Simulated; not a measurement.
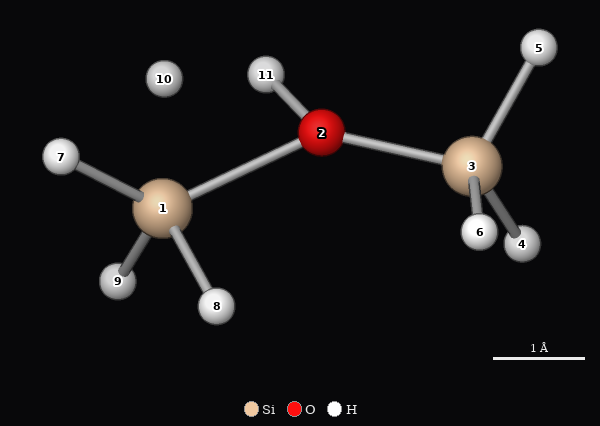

**Figure 1.** The structure as given in the input (ball-and-stick view, seen at an oblique angle; atoms are numbered from 1 in the order of the input). Bond lengths as drawn: H–O 1.12 Å, H–Si 1.50 to 1.53 Å and O–Si 1.72 to 1.94 Å.

# Run report: Si₂H₈O, molecular dynamics (part 1 of 4)

The run: molecular dynamics of Si₂H₈O. Method and program: RKS PBE/def2-SVP.

It belongs to a series of runs on one base structure; here: dynamics from the highest image of the converged band. Figures and captions count atoms from 1; the log counts them from 0 in places.

Output
```
Engine: dft, aarch64-unknown-linux-gnu
Functional definition: PBE
  parameter kappa = 0.804
  parameter beta = 0.06672455060314922
  exchange = pbe_x(kappa = kappa, mu = beta*pi^2/3)
  correlation = pbe_c(beta = beta)
999 factors; their error is unknown
mean field evaluation 1: about -17909.7912 eV, gradient 4.6e1 eV
mean field evaluation 2: about -17892.6084 eV, gradient 1.1e2 eV
mean field evaluation 4: about -17913.8323 eV, gradient 3.1e0 eV
mean field evaluation 8: about -17913.8707 eV, gradient 3.0e-2 eV
mean field evaluation 16: about -17913.7990 eV, gradient 1.8e-5 eV
mean field -17913.79896914 eV, -658.3199697069 hartree, gradient 1.8e-5 eV, S^2 0.000000; 0 other end points of the search recorded, 0 dependent functions left out
the calculation of the forces begins
reference -17913.79900839 eV, -658.3199711492 hartree; 22, 22 occupied and 68, 68 virtual orbitals, 999 factors
md step     0: t =     0.00 fs  T =   100.0 K  F+E_penalty+E_count = -17913.79896914 eV  E_kin = 0.116334 eV  conserved = -17913.68263514 eV  (25 SCF iters)
these checks for a lower state are left out or cut short: starts, cluster_reference, orbital_swaps, neighbouring_geometries, increment
999 factors; their error is unknown
mean field -17913.79683800 eV, -658.3198913889 hartree, gradient 1.1e-5 eV, S^2 0.000000; 0 other end points of the search recorded, 0 dependent functions left out
the calculation of the forces begins
reference -17913.79687725 eV, -658.3198928312 hartree; 22, 22 occupied and 68, 68 virtual orbitals, 999 factors
md step     1: t =     0.50 fs  T =    98.2 K  F+E_penalty+E_count = -17913.79683800 eV  E_kin = 0.114229 eV  conserved = -17913.68260900 eV  (28 SCF iters)
[... from here on the SCF iterations and repeated set-up lines of each step are left out, up to the last step ...]
md step     2: t =     1.00 fs  T =    92.6 K  F+E_penalty+E_count = -17913.79030751 eV  E_kin = 0.107762 eV  conserved = -17913.68254513 eV  (29 SCF iters)
md step     3: t =     1.50 fs  T =    84.2 K  F+E_penalty+E_count = -17913.78037187 eV  E_kin = 0.097918 eV  conserved = -17913.68245423 eV  (28 SCF iters)
md step     4: t =     2.00 fs  T =    74.0 K  F+E_penalty+E_count = -17913.76845380 eV  E_kin = 0.086103 eV  conserved = -17913.68235130 eV  (29 SCF iters)
md step     5: t =     2.50 fs  T =    63.5 K  F+E_penalty+E_count = -17913.75617936 eV  E_kin = 0.073929 eV  conserved = -17913.68224992 eV  (30 SCF iters)
md step     6: t =     3.00 fs  T =    54.1 K  F+E_penalty+E_count = -17913.74514667 eV  E_kin = 0.062981 eV  conserved = -17913.68216541 eV  (30 SCF iters)
md step     7: t =     3.50 fs  T =    46.9 K  F+E_penalty+E_count = -17913.73669982 eV  E_kin = 0.054592 eV  conserved = -17913.68210764 eV  (22 SCF iters)
md step     8: t =     4.00 fs  T =    42.7 K  F+E_penalty+E_count = -17913.73175545 eV  E_kin = 0.049671 eV  conserved = -17913.68208414 eV  (22 SCF iters)
md step     9: t =     4.50 fs  T =    41.8 K  F+E_penalty+E_count = -17913.73068739 eV  E_kin = 0.048590 eV  conserved = -17913.68209701 eV  (21 SCF iters)
md step    10: t =     5.00 fs  T =    44.0 K  F+E_penalty+E_count = -17913.73329228 eV  E_kin = 0.051149 eV  conserved = -17913.68214334 eV  (22 SCF iters)
md step    11: t =     5.50 fs  T =    48.7 K  F+E_penalty+E_count = -17913.73883525 eV  E_kin = 0.056619 eV  conserved = -17913.68221578 eV  (30 SCF iters)
md step    12: t =     6.00 fs  T =    54.9 K  F+E_penalty+E_count = -17913.74616680 eV  E_kin = 0.063864 eV  conserved = -17913.68230257 eV  (29 SCF iters)
md step    13: t =     6.50 fs  T =    61.5 K  F+E_penalty+E_count = -17913.75389980 eV  E_kin = 0.071508 eV  conserved = -17913.68239228 eV  (29 SCF iters)
md step    14: t =     7.00 fs  T =    67.2 K  F+E_penalty+E_count = -17913.76061288 eV  E_kin = 0.078142 eV  conserved = -17913.68247042 eV  (28 SCF iters)
md step    15: t =     7.50 fs  T =    71.0 K  F+E_penalty+E_count = -17913.76507248 eV  E_kin = 0.082549 eV  conserved = -17913.68252362 eV  (28 SCF iters)
md step    16: t =     8.00 fs  T =    72.1 K  F+E_penalty+E_count = -17913.76643880 eV  E_kin = 0.083897 eV  conserved = -17913.68254190 eV  (28 SCF iters)
md step    17: t =     8.50 fs  T =    70.4 K  F+E_penalty+E_count = -17913.76442868 eV  E_kin = 0.081909 eV  conserved = -17913.68251984 eV  (28 SCF iters)
md step    18: t =     9.00 fs  T =    66.1 K  F+E_penalty+E_count = -17913.75940596 eV  E_kin = 0.076949 eV  conserved = -17913.68245705 eV  (27 SCF iters)
md step    19: t =     9.50 fs  T =    60.2 K  F+E_penalty+E_count = -17913.75237569 eV  E_kin = 0.070015 eV  conserved = -17913.68236112 eV  (29 SCF iters)
md step    20: t =    10.00 fs  T =    53.8 K  F+E_penalty+E_count = -17913.74485994 eV  E_kin = 0.062613 eV  conserved = -17913.68224667 eV  (28 SCF iters)
md step    21: t =    10.50 fs  T =    48.6 K  F+E_penalty+E_count = -17913.73866431 eV  E_kin = 0.056531 eV  conserved = -17913.68213344 eV  (29 SCF iters)
md step    22: t =    11.00 fs  T =    46.0 K  F+E_penalty+E_count = -17913.73556912 eV  E_kin = 0.053527 eV  conserved = -17913.68204194 eV  (28 SCF iters)
md step    23: t =    11.50 fs  T =    47.3 K  F+E_penalty+E_count = -17913.73701073 eV  E_kin = 0.055022 eV  conserved = -17913.68198834 eV  (29 SCF iters)
md step    24: t =    12.00 fs  T =    53.2 K  F+E_penalty+E_count = -17913.74383108 eV  E_kin = 0.061851 eV  conserved = -17913.68198009 eV  (29 SCF iters)
md step    25: t =    12.50 fs  T =    63.7 K  F+E_penalty+E_count = -17913.75616247 eV  E_kin = 0.074148 eV  conserved = -17913.68201407 eV  (28 SCF iters)
md step    26: t =    13.00 fs  T =    78.6 K  F+E_penalty+E_count = -17913.77347722 eV  E_kin = 0.091399 eV  conserved = -17913.68207787 eV  (28 SCF iters)
md step    27: t =    13.50 fs  T =    96.8 K  F+E_penalty+E_count = -17913.79478231 eV  E_kin = 0.112629 eV  conserved = -17913.68215369 eV  (28 SCF iters)
md step    28: t =    14.00 fs  T =   117.5 K  F+E_penalty+E_count = -17913.81889747 eV  E_kin = 0.136673 eV  conserved = -17913.68222414 eV  (28 SCF iters)
md step    29: t =    14.50 fs  T =   139.6 K  F+E_penalty+E_count = -17913.84473277 eV  E_kin = 0.162456 eV  conserved = -17913.68227682 eV  (28 SCF iters)
md step    30: t =    15.00 fs  T =   162.6 K  F+E_penalty+E_count = -17913.87149261 eV  E_kin = 0.189184 eV  conserved = -17913.68230842 eV  (29 SCF iters)
md step    31: t =    15.50 fs  T =   186.0 K  F+E_penalty+E_count = -17913.89875517 eV  E_kin = 0.216432 eV  conserved = -17913.68232353 eV  (29 SCF iters)
md step    32: t =    16.00 fs  T =   209.8 K  F+E_penalty+E_count = -17913.92642615 eV  E_kin = 0.244092 eV  conserved = -17913.68233424 eV  (29 SCF iters)
md step    33: t =    16.50 fs  T =   234.0 K  F+E_penalty+E_count = -17913.95459492 eV  E_kin = 0.272244 eV  conserved = -17913.68235086 eV  (28 SCF iters)
md step    34: t =    17.00 fs  T =   258.7 K  F+E_penalty+E_count = -17913.98338945 eV  E_kin = 0.301013 eV  conserved = -17913.68237681 eV  (27 SCF iters)
md step    35: t =    17.50 fs  T =   284.1 K  F+E_penalty+E_count = -17914.01294594 eV  E_kin = 0.330548 eV  conserved = -17913.68239761 eV  (28 SCF iters)
md step    36: t =    18.00 fs  T =   310.5 K  F+E_penalty+E_count = -17914.04363575 eV  E_kin = 0.361260 eV  conserved = -17913.68237622 eV  (26 SCF iters)
md step    37: t =    18.50 fs  T =   338.9 K  F+E_penalty+E_count = -17914.07658028 eV  E_kin = 0.394311 eV  conserved = -17913.68226917 eV  (27 SCF iters)
md step    38: t =    19.00 fs  T =   371.4 K  F+E_penalty+E_count = -17914.11418139 eV  E_kin = 0.432109 eV  conserved = -17913.68207200 eV  (25 SCF iters)
md step    39: t =    19.50 fs  T =   411.0 K  F+E_penalty+E_count = -17914.16001095 eV  E_kin = 0.478143 eV  conserved = -17913.68186800 eV  (29 SCF iters)
md step    40: t =    20.00 fs  T =   460.4 K  F+E_penalty+E_count = -17914.21743920 eV  E_kin = 0.535629 eV  conserved = -17913.68181004 eV  (29 SCF iters)
md step    41: t =    20.50 fs  T =   520.4 K  F+E_penalty+E_count = -17914.28736490 eV  E_kin = 0.605360 eV  conserved = -17913.68200509 eV  (28 SCF iters)
md step    42: t =    21.00 fs  T =   588.2 K  F+E_penalty+E_count = -17914.36673039 eV  E_kin = 0.684333 eV  conserved = -17913.68239704 eV  (29 SCF iters)
md step    43: t =    21.50 fs  T =   659.0 K  F+E_penalty+E_count = -17914.44941403 eV  E_kin = 0.766616 eV  conserved = -17913.68279766 eV  (28 SCF iters)
md step    44: t =    22.00 fs  T =   727.3 K  F+E_penalty+E_count = -17914.52907576 eV  E_kin = 0.846047 eV  conserved = -17913.68302836 eV  (29 SCF iters)
md step    45: t =    22.50 fs  T =   789.8 K  F+E_penalty+E_count = -17914.60188958 eV  E_kin = 0.918858 eV  conserved = -17913.68303114 eV  (28 SCF iters)
md step    46: t =    23.00 fs  T =   846.4 K  F+E_penalty+E_count = -17914.66753624 eV  E_kin = 0.984674 eV  conserved = -17913.68286219 eV  (28 SCF iters)
md step    47: t =    23.50 fs  T =   899.0 K  F+E_penalty+E_count = -17914.72843572 eV  E_kin = 1.045808 eV  conserved = -17913.68262802 eV  (28 SCF iters)
md step    48: t =    24.00 fs  T =   950.4 K  F+E_penalty+E_count = -17914.78811808 eV  E_kin = 1.105683 eV  conserved = -17913.68243556 eV  (28 SCF iters)
md step    49: t =    24.50 fs  T =  1003.3 K  F+E_penalty+E_count = -17914.84954787 eV  E_kin = 1.167185 eV  conserved = -17913.68236334 eV  (28 SCF iters)
md step    50: t =    25.00 fs  T =  1058.5 K  F+E_penalty+E_count = -17914.91385072 eV  E_kin = 1.231395 eV  conserved = -17913.68245550 eV  (28 SCF iters)
md step    51: t =    25.50 fs  T =  1114.9 K  F+E_penalty+E_count = -17914.97965544 eV  E_kin = 1.296957 eV  conserved = -17913.68269865 eV  (27 SCF iters)
md step    52: t =    26.00 fs  T =  1169.4 K  F+E_penalty+E_count = -17915.04337480 eV  E_kin = 1.360376 eV  conserved = -17913.68299841 eV  (27 SCF iters)
md step    53: t =    26.50 fs  T =  1218.6 K  F+E_penalty+E_count = -17915.10078345 eV  E_kin = 1.417612 eV  conserved = -17913.68317120 eV  (26 SCF iters)
md step    54: t =    27.00 fs  T =  1260.9 K  F+E_penalty+E_count = -17915.14983608 eV  E_kin = 1.466806 eV  conserved = -17913.68303014 eV  (26 SCF iters)
md step    55: t =    27.50 fs  T =  1298.6 K  F+E_penalty+E_count = -17915.19328776 eV  E_kin = 1.510704 eV  conserved = -17913.68258344 eV  (27 SCF iters)
md step    56: t =    28.00 fs  T =  1337.6 K  F+E_penalty+E_count = -17915.23822509 eV  E_kin = 1.556058 eV  conserved = -17913.68216747 eV  (26 SCF iters)
md step    57: t =    28.50 fs  T =  1382.8 K  F+E_penalty+E_count = -17915.29090861 eV  E_kin = 1.608694 eV  conserved = -17913.68221502 eV  (25 SCF iters)
md step    58: t =    29.00 fs  T =  1433.6 K  F+E_penalty+E_count = -17915.35054621 eV  E_kin = 1.667772 eV  conserved = -17913.68277404 eV  (27 SCF iters)
md step    59: t =    29.50 fs  T =  1483.0 K  F+E_penalty+E_count = -17915.40865106 eV  E_kin = 1.725221 eV  conserved = -17913.68343054 eV  (27 SCF iters)
md step    60: t =    30.00 fs  T =  1522.6 K  F+E_penalty+E_count = -17915.45504786 eV  E_kin = 1.771294 eV  conserved = -17913.68375371 eV  (26 SCF iters)
md step    61: t =    30.50 fs  T =  1547.9 K  F+E_penalty+E_count = -17915.48438481 eV  E_kin = 1.800744 eV  conserved = -17913.68364125 eV  (27 SCF iters)
md step    62: t =    31.00 fs  T =  1559.9 K  F+E_penalty+E_count = -17915.49798897 eV  E_kin = 1.814724 eV  conserved = -17913.68326490 eV  (26 SCF iters)
md step    63: t =    31.50 fs  T =  1563.3 K  F+E_penalty+E_count = -17915.50148907 eV  E_kin = 1.818631 eV  conserved = -17913.68285777 eV  (26 SCF iters)
md step    64: t =    32.00 fs  T =  1563.3 K  F+E_penalty+E_count = -17915.50121340 eV  E_kin = 1.818622 eV  conserved = -17913.68259128 eV  (26 SCF iters)
md step    65: t =    32.50 fs  T =  1563.5 K  F+E_penalty+E_count = -17915.50139505 eV  E_kin = 1.818845 eV  conserved = -17913.68254960 eV  (27 SCF iters)
md step    66: t =    33.00 fs  T =  1564.5 K  F+E_penalty+E_count = -17915.50275777 eV  E_kin = 1.820022 eV  conserved = -17913.68273549 eV  (27 SCF iters)
md step    67: t =    33.50 fs  T =  1564.0 K  F+E_penalty+E_count = -17915.50247776 eV  E_kin = 1.819411 eV  conserved = -17913.68306657 eV  (27 SCF iters)
md step    68: t =    34.00 fs  T =  1557.8 K  F+E_penalty+E_count = -17915.49557879 eV  E_kin = 1.812213 eV  conserved = -17913.68336593 eV  (27 SCF iters)
md step    69: t =    34.50 fs  T =  1542.4 K  F+E_penalty+E_count = -17915.47779302 eV  E_kin = 1.794394 eV  conserved = -17913.68339930 eV  (27 SCF iters)
md step    70: t =    35.00 fs  T =  1518.1 K  F+E_penalty+E_count = -17915.44911895 eV  E_kin = 1.766094 eV  conserved = -17913.68302470 eV  (26 SCF iters)
md step    71: t =    35.50 fs  T =  1489.9 K  F+E_penalty+E_count = -17915.41568605 eV  E_kin = 1.733275 eV  conserved = -17913.68241124 eV  (27 SCF iters)
md step    72: t =    36.00 fs  T =  1465.5 K  F+E_penalty+E_count = -17915.38691454 eV  E_kin = 1.704883 eV  conserved = -17913.68203194 eV  (27 SCF iters)
md step    73: t =    36.50 fs  T =  1449.5 K  F+E_penalty+E_count = -17915.36849933 eV  E_kin = 1.686271 eV  conserved = -17913.68222836 eV  (26 SCF iters)
md step    74: t =    37.00 fs  T =  1439.6 K  F+E_penalty+E_count = -17915.35752137 eV  E_kin = 1.674710 eV  conserved = -17913.68281165 eV  (26 SCF iters)
md step    75: t =    37.50 fs  T =  1428.5 K  F+E_penalty+E_count = -17915.34514623 eV  E_kin = 1.661861 eV  conserved = -17913.68328537 eV  (27 SCF iters)
md step    76: t =    38.00 fs  T =  1410.2 K  F+E_penalty+E_count = -17915.32390559 eV  E_kin = 1.640558 eV  conserved = -17913.68334780 eV  (25 SCF iters)
md step    77: t =    38.50 fs  T =  1383.4 K  F+E_penalty+E_count = -17915.29243174 eV  E_kin = 1.609383 eV  conserved = -17913.68304863 eV  (27 SCF iters)
md step    78: t =    39.00 fs  T =  1351.6 K  F+E_penalty+E_count = -17915.25501553 eV  E_kin = 1.572402 eV  conserved = -17913.68261360 eV  (27 SCF iters)
md step    79: t =    39.50 fs  T =  1320.4 K  F+E_penalty+E_count = -17915.21829428 eV  E_kin = 1.536044 eV  conserved = -17913.68225048 eV  (27 SCF iters)
md step    80: t =    40.00 fs  T =  1294.4 K  F+E_penalty+E_count = -17915.18794628 eV  E_kin = 1.505862 eV  conserved = -17913.68208402 eV  (26 SCF iters)
md step    81: t =    40.50 fs  T =  1276.0 K  F+E_penalty+E_count = -17915.16661368 eV  E_kin = 1.484457 eV  conserved = -17913.68215621 eV  (27 SCF iters)
md step    82: t =    41.00 fs  T =  1264.2 K  F+E_penalty+E_count = -17915.15318146 eV  E_kin = 1.470746 eV  conserved = -17913.68243544 eV  (26 SCF iters)
md step    83: t =    41.50 fs  T =  1255.5 K  F+E_penalty+E_count = -17915.14334949 eV  E_kin = 1.460548 eV  conserved = -17913.68280167 eV  (27 SCF iters)
md step    84: t =    42.00 fs  T =  1245.2 K  F+E_penalty+E_count = -17915.13162678 eV  E_kin = 1.448577 eV  conserved = -17913.68304943 eV  (27 SCF iters)
md step    85: t =    42.50 fs  T =  1230.6 K  F+E_penalty+E_count = -17915.11457789 eV  E_kin = 1.431612 eV  conserved = -17913.68296582 eV  (27 SCF iters)
md step    86: t =    43.00 fs  T =  1213.2 K  F+E_penalty+E_count = -17915.09391893 eV  E_kin = 1.411389 eV  conserved = -17913.68252986 eV  (27 SCF iters)
md step    87: t =    43.50 fs  T =  1198.7 K  F+E_penalty+E_count = -17915.07650779 eV  E_kin = 1.394441 eV  conserved = -17913.68206727 eV  (26 SCF iters)
md step    88: t =    44.00 fs  T =  1192.5 K  F+E_penalty+E_count = -17915.06930540 eV  E_kin = 1.387265 eV  conserved = -17913.68204028 eV  (27 SCF iters)
md step    89: t =    44.50 fs  T =  1194.9 K  F+E_penalty+E_count = -17915.07266757 eV  E_kin = 1.390123 eV  conserved = -17913.68254443 eV  (27 SCF iters)
md step    90: t =    45.00 fs  T =  1199.8 K  F+E_penalty+E_count = -17915.07900543 eV  E_kin = 1.395829 eV  conserved = -17913.68317598 eV  (27 SCF iters)
md step    91: t =    45.50 fs  T =  1199.2 K  F+E_penalty+E_count = -17915.07861018 eV  E_kin = 1.395135 eV  conserved = -17913.68347530 eV  (27 SCF iters)
md step    92: t =    46.00 fs  T =  1189.0 K  F+E_penalty+E_count = -17915.06654056 eV  E_kin = 1.383225 eV  conserved = -17913.68331589 eV  (27 SCF iters)
md step    93: t =    46.50 fs  T =  1170.7 K  F+E_penalty+E_count = -17915.04484711 eV  E_kin = 1.361980 eV  conserved = -17913.68286714 eV  (26 SCF iters)
md step    94: t =    47.00 fs  T =  1150.0 K  F+E_penalty+E_count = -17915.02025281 eV  E_kin = 1.337880 eV  conserved = -17913.68237329 eV  (26 SCF iters)
md step    95: t =    47.50 fs  T =  1133.3 K  F+E_penalty+E_count = -17915.00039106 eV  E_kin = 1.318370 eV  conserved = -17913.68202068 eV  (24 SCF iters)
md step    96: t =    48.00 fs  T =  1125.1 K  F+E_penalty+E_count = -17914.99080066 eV  E_kin = 1.308897 eV  conserved = -17913.68190326 eV  (27 SCF iters)
md step    97: t =    48.50 fs  T =  1127.2 K  F+E_penalty+E_count = -17914.99333942 eV  E_kin = 1.311306 eV  conserved = -17913.68203314 eV  (26 SCF iters)
md step    98: t =    49.00 fs  T =  1137.8 K  F+E_penalty+E_count = -17915.00598308 eV  E_kin = 1.323643 eV  conserved = -17913.68234054 eV  (27 SCF iters)
md step    99: t =    49.50 fs  T =  1153.0 K  F+E_penalty+E_count = -17915.02403315 eV  E_kin = 1.341372 eV  conserved = -17913.68266113 eV  (27 SCF iters)
md step   100: t =    50.00 fs  T =  1169.1 K  F+E_penalty+E_count = -17915.04280533 eV  E_kin = 1.360042 eV  conserved = -17913.68276315 eV  (27 SCF iters)
md step   101: t =    50.50 fs  T =  1185.1 K  F+E_penalty+E_count = -17915.06115660 eV  E_kin = 1.378667 eV  conserved = -17913.68249009 eV  (26 SCF iters)
md step   102: t =    51.00 fs  T =  1204.8 K  F+E_penalty+E_count = -17915.08359002 eV  E_kin = 1.401610 eV  conserved = -17913.68198010 eV  (27 SCF iters)
md step   103: t =    51.50 fs  T =  1234.5 K  F+E_penalty+E_count = -17915.11788155 eV  E_kin = 1.436198 eV  conserved = -17913.68168363 eV  (27 SCF iters)
md step   104: t =    52.00 fs  T =  1277.7 K  F+E_penalty+E_count = -17915.16835747 eV  E_kin = 1.486393 eV  conserved = -17913.68196438 eV  (27 SCF iters)
md step   105: t =    52.50 fs  T =  1330.7 K  F+E_penalty+E_count = -17915.23069450 eV  E_kin = 1.548023 eV  conserved = -17913.68267183 eV  (26 SCF iters)
md step   106: t =    53.00 fs  T =  1384.6 K  F+E_penalty+E_count = -17915.29407352 eV  E_kin = 1.610764 eV  conserved = -17913.68330916 eV  (26 SCF iters)
md step   107: t =    53.50 fs  T =  1431.1 K  F+E_penalty+E_count = -17915.34843905 eV  E_kin = 1.664901 eV  conserved = -17913.68353836 eV  (26 SCF iters)
md step   108: t =    54.00 fs  T =  1466.8 K  F+E_penalty+E_count = -17915.38975258 eV  E_kin = 1.706376 eV  conserved = -17913.68337644 eV  (26 SCF iters)
md step   109: t =    54.50 fs  T =  1493.1 K  F+E_penalty+E_count = -17915.42006185 eV  E_kin = 1.737025 eV  conserved = -17913.68303644 eV  (26 SCF iters)
md step   110: t =    55.00 fs  T =  1514.3 K  F+E_penalty+E_count = -17915.44440239 eV  E_kin = 1.761674 eV  conserved = -17913.68272864 eV  (26 SCF iters)
md step   111: t =    55.50 fs  T =  1534.3 K  F+E_penalty+E_count = -17915.46747436 eV  E_kin = 1.784890 eV  conserved = -17913.68258392 eV  (26 SCF iters)
md step   112: t =    56.00 fs  T =  1554.8 K  F+E_penalty+E_count = -17915.49146860 eV  E_kin = 1.808817 eV  conserved = -17913.68265174 eV  (26 SCF iters)
md step   113: t =    56.50 fs  T =  1575.0 K  F+E_penalty+E_count = -17915.51522155 eV  E_kin = 1.832313 eV  conserved = -17913.68290868 eV  (26 SCF iters)
```

A run of the PBE/def2-SVP dynamics calculation behind this (11 atoms in its input) took 4.1 min on 2 threads of Arm Neoverse V1, with a peak memory of 0.12 GiB. The command was `dft run input.yaml --threads 2 --pin off --max-ram 3072MiB --backend cpu --events-out ev --progress --plain --runs-dir out`. The host was shared with other jobs. The program was a development build.
